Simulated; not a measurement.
Run report: GeH2SF (charge +1), molecular dynamics (part 1 of 3)

System: GeH2SF, charge +1.
Method: UKS r2SCANh/def2-SVP.

It belongs to a series of runs on one base structure; here: dynamics from the highest image of the converged band. Figures and captions count atoms from 1; the log counts them from 0 in places.

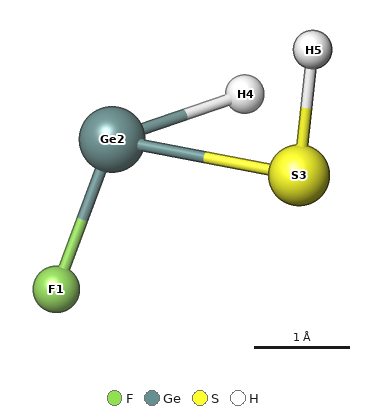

Fig. 1: The starting structure (ball-and-stick view, seen at an oblique angle; atoms are numbered from 1 in the order of the input). Sticks mark near contacts.

The input
```yaml
crystal:
  periodic: [false, false, false]
  atoms:
    - { symbol: F, position_ang: [-0.847382, -1.676726, 1.183123] }
    - { symbol: Ge, position_ang: [-0.768504, -0.051034, 0.682418] }
    - { symbol: S, position_ang: [1.225113, 0.029807, -0.432865] }
    - { symbol: H, position_ang: [-0.782866, 0.311005, -0.916035] }
    - { symbol: H, position_ang: [1.173638, 1.386948, -0.51664] }
total_charge: 1
magnetization:
  spin_polarized: true
basis:
  gaussian: { orbitals: def2-SVP }
hamiltonian:
  xc: r2scanh
md:
  timestep: 0.5
  n_steps: 200
  ensemble: nve
  temperature: 100.0
  initial_velocities: maxwell_boltzmann
  seed: 6772
```

Run as:
```bash
dft run input.yaml --threads 2 --pin off --max-ram 3072MiB --backend cpu --events-out ev --progress --plain --runs-dir out
```

Log
```
Engine: dft, aarch64-unknown-linux-gnu
Functional definition: r2SCANh
  parameter a = 0.1
  parameter k0 = 0.174
  parameter k1 = 0.065
  parameter a1 = 4.9479
  exchange = (1 - a)*r2scan_x(k0 = k0, k1 = k1, a1 = a1) + a*exact_x
  correlation = r2scan_c
761 factors; integrals over basis functions are off by at most 2.7e-4 eV
mean field evaluation 1: about -70069.9811 eV, gradient 4.9e1 eV
mean field evaluation 2: about -69915.8311 eV, gradient 1.7e2 eV
mean field evaluation 4: about -70070.9587 eV, gradient 3.1e1 eV
mean field evaluation 8: about -70078.4804 eV, gradient 3.6e-1 eV
mean field evaluation 16: about -70078.4872 eV, gradient 4.2e-5 eV
mean field evaluation 32: about -70077.3370 eV, gradient 4.5e0 eV
mean field -70078.51130466 eV, -2575.3377895253 hartree, gradient 2.3e-5 eV, S^2 0.271202; 5 other end points of the search recorded, 0 dependent functions left out
the calculation of the forces begins
reference -70078.51131280 eV, -2575.3377898242 hartree; 29, 29 occupied and 45, 45 virtual orbitals, 761 factors
md step     0: t =     0.00 fs  T =   100.0 K  F+E_penalty+E_count = -70078.51130466 eV  E_kin = 0.038778 eV  conserved = -70078.47252666 eV  (120 SCF iters)
these checks for a lower state are left out or cut short: starts, cluster_reference, orbital_swaps, neighbouring_geometries, increment
761 factors; integrals over basis functions are off by at most 2.7e-4 eV
mean field -70078.51117242 eV, -2575.3377846654 hartree, gradient 1.2e-5 eV, S^2 0.280459; 0 other end points of the search recorded, 0 dependent functions left out
the calculation of the forces begins
reference -70078.51118055 eV, -2575.3377849644 hartree; 29, 29 occupied and 45, 45 virtual orbitals, 761 factors
md step     1: t =     0.50 fs  T =    99.7 K  F+E_penalty+E_count = -70078.51117242 eV  E_kin = 0.038646 eV  conserved = -70078.47252666 eV  (40 SCF iters)
[... from here on the SCF iterations and repeated set-up lines of each step are left out, up to the last step ...]
md step     2: t =     1.00 fs  T =    99.1 K  F+E_penalty+E_count = -70078.51094798 eV  E_kin = 0.038423 eV  conserved = -70078.47252458 eV  (38 SCF iters)
md step     3: t =     1.50 fs  T =    98.4 K  F+E_penalty+E_count = -70078.51066796 eV  E_kin = 0.038147 eV  conserved = -70078.47252073 eV  (39 SCF iters)
md step     4: t =     2.00 fs  T =    97.7 K  F+E_penalty+E_count = -70078.51039735 eV  E_kin = 0.037882 eV  conserved = -70078.47251550 eV  (38 SCF iters)
md step     5: t =     2.50 fs  T =    97.3 K  F+E_penalty+E_count = -70078.51022331 eV  E_kin = 0.037714 eV  conserved = -70078.47250934 eV  (39 SCF iters)
md step     6: t =     3.00 fs  T =    97.3 K  F+E_penalty+E_count = -70078.51024816 eV  E_kin = 0.037746 eV  conserved = -70078.47250266 eV  (37 SCF iters)
md step     7: t =     3.50 fs  T =    98.2 K  F+E_penalty+E_count = -70078.51058255 eV  E_kin = 0.038087 eV  conserved = -70078.47249587 eV  (37 SCF iters)
md step     8: t =     4.00 fs  T =   100.2 K  F+E_penalty+E_count = -70078.51133918 eV  E_kin = 0.038850 eV  conserved = -70078.47248927 eV  (38 SCF iters)
md step     9: t =     4.50 fs  T =   103.5 K  F+E_penalty+E_count = -70078.51262798 eV  E_kin = 0.040145 eV  conserved = -70078.47248308 eV  (37 SCF iters)
md step    10: t =     5.00 fs  T =   108.5 K  F+E_penalty+E_count = -70078.51455278 eV  E_kin = 0.042075 eV  conserved = -70078.47247741 eV  (38 SCF iters)
md step    11: t =     5.50 fs  T =   115.4 K  F+E_penalty+E_count = -70078.51720962 eV  E_kin = 0.044737 eV  conserved = -70078.47247226 eV  (37 SCF iters)
md step    12: t =     6.00 fs  T =   124.3 K  F+E_penalty+E_count = -70078.52068668 eV  E_kin = 0.048219 eV  conserved = -70078.47246760 eV  (38 SCF iters)
md step    13: t =     6.50 fs  T =   135.6 K  F+E_penalty+E_count = -70078.52506554 eV  E_kin = 0.052602 eV  conserved = -70078.47246329 eV  (38 SCF iters)
md step    14: t =     7.00 fs  T =   149.5 K  F+E_penalty+E_count = -70078.53042332 eV  E_kin = 0.057964 eV  conserved = -70078.47245918 eV  (38 SCF iters)
md step    15: t =     7.50 fs  T =   166.0 K  F+E_penalty+E_count = -70078.53683578 eV  E_kin = 0.064381 eV  conserved = -70078.47245517 eV  (38 SCF iters)
md step    16: t =     8.00 fs  T =   185.5 K  F+E_penalty+E_count = -70078.54438003 eV  E_kin = 0.071930 eV  conserved = -70078.47245047 eV  (38 SCF iters)
md step    17: t =     8.50 fs  T =   208.1 K  F+E_penalty+E_count = -70078.55314056 eV  E_kin = 0.080695 eV  conserved = -70078.47244564 eV  (38 SCF iters)
md step    18: t =     9.00 fs  T =   234.1 K  F+E_penalty+E_count = -70078.56321091 eV  E_kin = 0.090771 eV  conserved = -70078.47244006 eV  (38 SCF iters)
md step    19: t =     9.50 fs  T =   263.7 K  F+E_penalty+E_count = -70078.57469813 eV  E_kin = 0.102266 eV  conserved = -70078.47243227 eV  (39 SCF iters)
md step    20: t =    10.00 fs  T =   297.4 K  F+E_penalty+E_count = -70078.58773156 eV  E_kin = 0.115307 eV  conserved = -70078.47242447 eV  (44 SCF iters)
md step    21: t =    10.50 fs  T =   335.4 K  F+E_penalty+E_count = -70078.60245913 eV  E_kin = 0.130044 eV  conserved = -70078.47241535 eV  (44 SCF iters)
md step    22: t =    11.00 fs  T =   378.2 K  F+E_penalty+E_count = -70078.61905354 eV  E_kin = 0.146649 eV  conserved = -70078.47240496 eV  (43 SCF iters)
md step    23: t =    11.50 fs  T =   426.3 K  F+E_penalty+E_count = -70078.63770941 eV  E_kin = 0.165316 eV  conserved = -70078.47239375 eV  (44 SCF iters)
md step    24: t =    12.00 fs  T =   480.3 K  F+E_penalty+E_count = -70078.65863629 eV  E_kin = 0.186254 eV  conserved = -70078.47238259 eV  (43 SCF iters)
md step    25: t =    12.50 fs  T =   540.7 K  F+E_penalty+E_count = -70078.68204508 eV  E_kin = 0.209672 eV  conserved = -70078.47237289 eV  (43 SCF iters)
md step    26: t =    13.00 fs  T =   608.0 K  F+E_penalty+E_count = -70078.70812719 eV  E_kin = 0.235761 eV  conserved = -70078.47236643 eV  (43 SCF iters)
md step    27: t =    13.50 fs  T =   682.5 K  F+E_penalty+E_count = -70078.73702800 eV  E_kin = 0.264663 eV  conserved = -70078.47236511 eV  (42 SCF iters)
md step    28: t =    14.00 fs  T =   764.5 K  F+E_penalty+E_count = -70078.76881898 eV  E_kin = 0.296448 eV  conserved = -70078.47237092 eV  (43 SCF iters)
md step    29: t =    14.50 fs  T =   853.8 K  F+E_penalty+E_count = -70078.80347205 eV  E_kin = 0.331087 eV  conserved = -70078.47238530 eV  (41 SCF iters)
md step    30: t =    15.00 fs  T =   950.1 K  F+E_penalty+E_count = -70078.84084180 eV  E_kin = 0.368433 eV  conserved = -70078.47240844 eV  (41 SCF iters)
md step    31: t =    15.50 fs  T =  1052.7 K  F+E_penalty+E_count = -70078.88066267 eV  E_kin = 0.408223 eV  conserved = -70078.47243996 eV  (42 SCF iters)
md step    32: t =    16.00 fs  T =  1160.7 K  F+E_penalty+E_count = -70078.92256103 eV  E_kin = 0.450083 eV  conserved = -70078.47247803 eV  (40 SCF iters)
md step    33: t =    16.50 fs  T =  1272.8 K  F+E_penalty+E_count = -70078.96608467 eV  E_kin = 0.493564 eV  conserved = -70078.47252045 eV  (43 SCF iters)
md step    34: t =    17.00 fs  T =  1387.8 K  F+E_penalty+E_count = -70079.01074249 eV  E_kin = 0.538179 eV  conserved = -70078.47256373 eV  (42 SCF iters)
md step    35: t =    17.50 fs  T =  1504.6 K  F+E_penalty+E_count = -70079.05605387 eV  E_kin = 0.583449 eV  conserved = -70078.47260484 eV  (43 SCF iters)
md step    36: t =    18.00 fs  T =  1621.9 K  F+E_penalty+E_count = -70079.10159608 eV  E_kin = 0.628955 eV  conserved = -70078.47264110 eV  (43 SCF iters)
md step    37: t =    18.50 fs  T =  1739.1 K  F+E_penalty+E_count = -70079.14704467 eV  E_kin = 0.674374 eV  conserved = -70078.47267026 eV  (44 SCF iters)
md step    38: t =    19.00 fs  T =  1855.5 K  F+E_penalty+E_count = -70079.19220234 eV  E_kin = 0.719511 eV  conserved = -70078.47269157 eV  (44 SCF iters)
md step    39: t =    19.50 fs  T =  1971.0 K  F+E_penalty+E_count = -70079.23700984 eV  E_kin = 0.764305 eV  conserved = -70078.47270514 eV  (46 SCF iters)
md step    40: t =    20.00 fs  T =  2085.8 K  F+E_penalty+E_count = -70079.28154170 eV  E_kin = 0.808828 eV  conserved = -70078.47271354 eV  (48 SCF iters)
md step    41: t =    20.50 fs  T =  2200.4 K  F+E_penalty+E_count = -70079.32598163 eV  E_kin = 0.853266 eV  conserved = -70078.47271520 eV  (48 SCF iters)
md step    42: t =    21.00 fs  T =  2315.5 K  F+E_penalty+E_count = -70079.37060674 eV  E_kin = 0.897894 eV  conserved = -70078.47271291 eV  (63 SCF iters)
md step    43: t =    21.50 fs  T =  2431.9 K  F+E_penalty+E_count = -70079.41575485 eV  E_kin = 0.943046 eV  conserved = -70078.47270873 eV  (114 SCF iters)
md step    44: t =    22.00 fs  T =  2550.2 K  F+E_penalty+E_count = -70079.46176243 eV  E_kin = 0.988906 eV  conserved = -70078.47285618 eV  (183 SCF iters)
md step    45: t =    22.50 fs  T =  2668.4 K  F+E_penalty+E_count = -70079.50761214 eV  E_kin = 1.034743 eV  conserved = -70078.47286898 eV  (53 SCF iters)
md step    46: t =    23.00 fs  T =  2784.7 K  F+E_penalty+E_count = -70079.55272134 eV  E_kin = 1.079840 eV  conserved = -70078.47288160 eV  (53 SCF iters)
md step    47: t =    23.50 fs  T =  2899.2 K  F+E_penalty+E_count = -70079.59716064 eV  E_kin = 1.124267 eV  conserved = -70078.47289365 eV  (51 SCF iters)
md step    48: t =    24.00 fs  T =  3012.2 K  F+E_penalty+E_count = -70079.64098194 eV  E_kin = 1.168075 eV  conserved = -70078.47290698 eV  (37 SCF iters)
md step    49: t =    24.50 fs  T =  3123.6 K  F+E_penalty+E_count = -70079.68419747 eV  E_kin = 1.211276 eV  conserved = -70078.47292190 eV  (38 SCF iters)
md step    50: t =    25.00 fs  T =  3233.4 K  F+E_penalty+E_count = -70079.72677074 eV  E_kin = 1.253832 eV  conserved = -70078.47293834 eV  (44 SCF iters)
md step    51: t =    25.50 fs  T =  3341.2 K  F+E_penalty+E_count = -70079.76861943 eV  E_kin = 1.295663 eV  conserved = -70078.47295621 eV  (36 SCF iters)
md step    52: t =    26.00 fs  T =  3446.9 K  F+E_penalty+E_count = -70079.80961356 eV  E_kin = 1.336637 eV  conserved = -70078.47297626 eV  (35 SCF iters)
md step    53: t =    26.50 fs  T =  3549.9 K  F+E_penalty+E_count = -70079.84956899 eV  E_kin = 1.376571 eV  conserved = -70078.47299786 eV  (33 SCF iters)
md step    54: t =    27.00 fs  T =  3649.6 K  F+E_penalty+E_count = -70079.88825337 eV  E_kin = 1.415233 eV  conserved = -70078.47301988 eV  (32 SCF iters)
md step    55: t =    27.50 fs  T =  3745.3 K  F+E_penalty+E_count = -70079.92539496 eV  E_kin = 1.452351 eV  conserved = -70078.47304365 eV  (32 SCF iters)
md step    56: t =    28.00 fs  T =  3836.2 K  F+E_penalty+E_count = -70079.96068165 eV  E_kin = 1.487614 eV  conserved = -70078.47306737 eV  (31 SCF iters)
md step    57: t =    28.50 fs  T =  3921.5 K  F+E_penalty+E_count = -70079.99377527 eV  E_kin = 1.520685 eV  conserved = -70078.47309067 eV  (31 SCF iters)
md step    58: t =    29.00 fs  T =  4000.2 K  F+E_penalty+E_count = -70080.02432203 eV  E_kin = 1.551209 eV  conserved = -70078.47311300 eV  (30 SCF iters)
md step    59: t =    29.50 fs  T =  4071.5 K  F+E_penalty+E_count = -70080.05196280 eV  E_kin = 1.578829 eV  conserved = -70078.47313356 eV  (30 SCF iters)
md step    60: t =    30.00 fs  T =  4134.3 K  F+E_penalty+E_count = -70080.07634742 eV  E_kin = 1.603196 eV  conserved = -70078.47315158 eV  (29 SCF iters)
md step    61: t =    30.50 fs  T =  4187.9 K  F+E_penalty+E_count = -70080.09715014 eV  E_kin = 1.623984 eV  conserved = -70078.47316581 eV  (31 SCF iters)
md step    62: t =    31.00 fs  T =  4231.5 K  F+E_penalty+E_count = -70080.11408417 eV  E_kin = 1.640908 eV  conserved = -70078.47317575 eV  (30 SCF iters)
md step    63: t =    31.50 fs  T =  4264.6 K  F+E_penalty+E_count = -70080.12691803 eV  E_kin = 1.653738 eV  conserved = -70078.47318021 eV  (29 SCF iters)
md step    64: t =    32.00 fs  T =  4286.7 K  F+E_penalty+E_count = -70080.13549097 eV  E_kin = 1.662310 eV  conserved = -70078.47318058 eV  (29 SCF iters)
md step    65: t =    32.50 fs  T =  4297.6 K  F+E_penalty+E_count = -70080.13970658 eV  E_kin = 1.666530 eV  conserved = -70078.47317628 eV  (30 SCF iters)
md step    66: t =    33.00 fs  T =  4297.2 K  F+E_penalty+E_count = -70080.13954092 eV  E_kin = 1.666375 eV  conserved = -70078.47316637 eV  (29 SCF iters)
md step    67: t =    33.50 fs  T =  4285.7 K  F+E_penalty+E_count = -70080.13505156 eV  E_kin = 1.661899 eV  conserved = -70078.47315247 eV  (29 SCF iters)
md step    68: t =    34.00 fs  T =  4263.3 K  F+E_penalty+E_count = -70080.12636297 eV  E_kin = 1.653227 eV  conserved = -70078.47313598 eV  (29 SCF iters)
md step    69: t =    34.50 fs  T =  4230.6 K  F+E_penalty+E_count = -70080.11365400 eV  E_kin = 1.640537 eV  conserved = -70078.47311655 eV  (28 SCF iters)
md step    70: t =    35.00 fs  T =  4188.1 K  F+E_penalty+E_count = -70080.09715577 eV  E_kin = 1.624061 eV  conserved = -70078.47309511 eV  (30 SCF iters)
md step    71: t =    35.50 fs  T =  4136.5 K  F+E_penalty+E_count = -70080.07714007 eV  E_kin = 1.604068 eV  conserved = -70078.47307244 eV  (29 SCF iters)
md step    72: t =    36.00 fs  T =  4076.7 K  F+E_penalty+E_count = -70080.05390689 eV  E_kin = 1.580858 eV  conserved = -70078.47304935 eV  (29 SCF iters)
md step    73: t =    36.50 fs  T =  4009.4 K  F+E_penalty+E_count = -70080.02777298 eV  E_kin = 1.554747 eV  conserved = -70078.47302629 eV  (30 SCF iters)
md step    74: t =    37.00 fs  T =  3935.4 K  F+E_penalty+E_count = -70079.99906301 eV  E_kin = 1.526059 eV  conserved = -70078.47300361 eV  (30 SCF iters)
md step    75: t =    37.50 fs  T =  3855.6 K  F+E_penalty+E_count = -70079.96810170 eV  E_kin = 1.495120 eV  conserved = -70078.47298164 eV  (29 SCF iters)
md step    76: t =    38.00 fs  T =  3770.8 K  F+E_penalty+E_count = -70079.93520641 eV  E_kin = 1.462246 eV  conserved = -70078.47296085 eV  (29 SCF iters)
md step    77: t =    38.50 fs  T =  3681.8 K  F+E_penalty+E_count = -70079.90067810 eV  E_kin = 1.427737 eV  conserved = -70078.47294157 eV  (28 SCF iters)
md step    78: t =    39.00 fs  T =  3589.3 K  F+E_penalty+E_count = -70079.86479437 eV  E_kin = 1.391870 eV  conserved = -70078.47292427 eV  (29 SCF iters)
md step    79: t =    39.50 fs  T =  3494.0 K  F+E_penalty+E_count = -70079.82780384 eV  E_kin = 1.354895 eV  conserved = -70078.47290852 eV  (29 SCF iters)
md step    80: t =    40.00 fs  T =  3396.3 K  F+E_penalty+E_count = -70079.78992241 eV  E_kin = 1.317028 eV  conserved = -70078.47289489 eV  (43 SCF iters)
md step    81: t =    40.50 fs  T =  3296.8 K  F+E_penalty+E_count = -70079.75132655 eV  E_kin = 1.278443 eV  conserved = -70078.47288350 eV  (30 SCF iters)
md step    82: t =    41.00 fs  T =  3195.8 K  F+E_penalty+E_count = -70079.71215013 eV  E_kin = 1.239274 eV  conserved = -70078.47287576 eV  (32 SCF iters)
md step    83: t =    41.50 fs  T =  3093.5 K  F+E_penalty+E_count = -70079.67247418 eV  E_kin = 1.199605 eV  conserved = -70078.47286942 eV  (32 SCF iters)
md step    84: t =    42.00 fs  T =  2990.0 K  F+E_penalty+E_count = -70079.63233630 eV  E_kin = 1.159471 eV  conserved = -70078.47286516 eV  (32 SCF iters)
md step    85: t =    42.50 fs  T =  2885.3 K  F+E_penalty+E_count = -70079.59173259 eV  E_kin = 1.118870 eV  conserved = -70078.47286292 eV  (32 SCF iters)
md step    86: t =    43.00 fs  T =  2779.3 K  F+E_penalty+E_count = -70079.55062240 eV  E_kin = 1.077761 eV  conserved = -70078.47286123 eV  (32 SCF iters)
md step    87: t =    43.50 fs  T =  2671.8 K  F+E_penalty+E_count = -70079.50894585 eV  E_kin = 1.036088 eV  conserved = -70078.47285812 eV  (33 SCF iters)
md step    88: t =    44.00 fs  T =  2562.8 K  F+E_penalty+E_count = -70079.46664551 eV  E_kin = 0.993791 eV  conserved = -70078.47285431 eV  (34 SCF iters)
md step    89: t =    44.50 fs  T =  2452.0 K  F+E_penalty+E_count = -70079.42367284 eV  E_kin = 0.950825 eV  conserved = -70078.47284813 eV  (35 SCF iters)
md step    90: t =    45.00 fs  T =  2339.4 K  F+E_penalty+E_count = -70079.38000786 eV  E_kin = 0.907169 eV  conserved = -70078.47283847 eV  (35 SCF iters)
md step    91: t =    45.50 fs  T =  2225.1 K  F+E_penalty+E_count = -70079.33567788 eV  E_kin = 0.862853 eV  conserved = -70078.47282489 eV  (38 SCF iters)
md step    92: t =    46.00 fs  T =  2109.3 K  F+E_penalty+E_count = -70079.29076744 eV  E_kin = 0.817963 eV  conserved = -70078.47280467 eV  (36 SCF iters)
md step    93: t =    46.50 fs  T =  1992.5 K  F+E_penalty+E_count = -70079.24544265 eV  E_kin = 0.772663 eV  conserved = -70078.47277967 eV  (40 SCF iters)
md step    94: t =    47.00 fs  T =  1875.3 K  F+E_penalty+E_count = -70079.19996020 eV  E_kin = 0.727212 eV  conserved = -70078.47274850 eV  (43 SCF iters)
md step    95: t =    47.50 fs  T =  1758.6 K  F+E_penalty+E_count = -70079.15467635 eV  E_kin = 0.681964 eV  conserved = -70078.47271206 eV  (53 SCF iters)
md step    96: t =    48.00 fs  T =  1643.6 K  F+E_penalty+E_count = -70079.11004011 eV  E_kin = 0.637370 eV  conserved = -70078.47266968 eV  (40 SCF iters)
md step    97: t =    48.50 fs  T =  1531.7 K  F+E_penalty+E_count = -70079.06659281 eV  E_kin = 0.593970 eV  conserved = -70078.47262268 eV  (52 SCF iters)
md step    98: t =    49.00 fs  T =  1424.5 K  F+E_penalty+E_count = -70079.02495371 eV  E_kin = 0.552381 eV  conserved = -70078.47257313 eV  (51 SCF iters)
md step    99: t =    49.50 fs  T =  1323.6 K  F+E_penalty+E_count = -70078.98579254 eV  E_kin = 0.513269 eV  conserved = -70078.47252372 eV  (50 SCF iters)
md step   100: t =    50.00 fs  T =  1230.9 K  F+E_penalty+E_count = -70078.94979272 eV  E_kin = 0.477316 eV  conserved = -70078.47247648 eV  (51 SCF iters)
md step   101: t =    50.50 fs  T =  1148.0 K  F+E_penalty+E_count = -70078.91761822 eV  E_kin = 0.445184 eV  conserved = -70078.47243399 eV  (52 SCF iters)
md step   102: t =    51.00 fs  T =  1076.6 K  F+E_penalty+E_count = -70078.88988183 eV  E_kin = 0.417484 eV  conserved = -70078.47239742 eV  (59 SCF iters)
md step   103: t =    51.50 fs  T =  1018.0 K  F+E_penalty+E_count = -70078.86711988 eV  E_kin = 0.394751 eV  conserved = -70078.47236885 eV  (50 SCF iters)
md step   104: t =    52.00 fs  T =   973.3 K  F+E_penalty+E_count = -70078.84976475 eV  E_kin = 0.377416 eV  conserved = -70078.47234913 eV  (51 SCF iters)
md step   105: t =    52.50 fs  T =   943.3 K  F+E_penalty+E_count = -70078.83812935 eV  E_kin = 0.365791 eV  conserved = -70078.47233823 eV  (50 SCF iters)
md step   106: t =    53.00 fs  T =   928.5 K  F+E_penalty+E_count = -70078.83240660 eV  E_kin = 0.360072 eV  conserved = -70078.47233494 eV  (52 SCF iters)
md step   107: t =    53.50 fs  T =   929.3 K  F+E_penalty+E_count = -70078.83268307 eV  E_kin = 0.360345 eV  conserved = -70078.47233793 eV  (52 SCF iters)
```

The r2SCANh/def2-SVP dynamics run behind this (5 atoms in its input) took 15 min on 2 threads of Arm Neoverse V1, with a peak memory of 0.28 GiB. The host was shared with other jobs. The program was a development build.
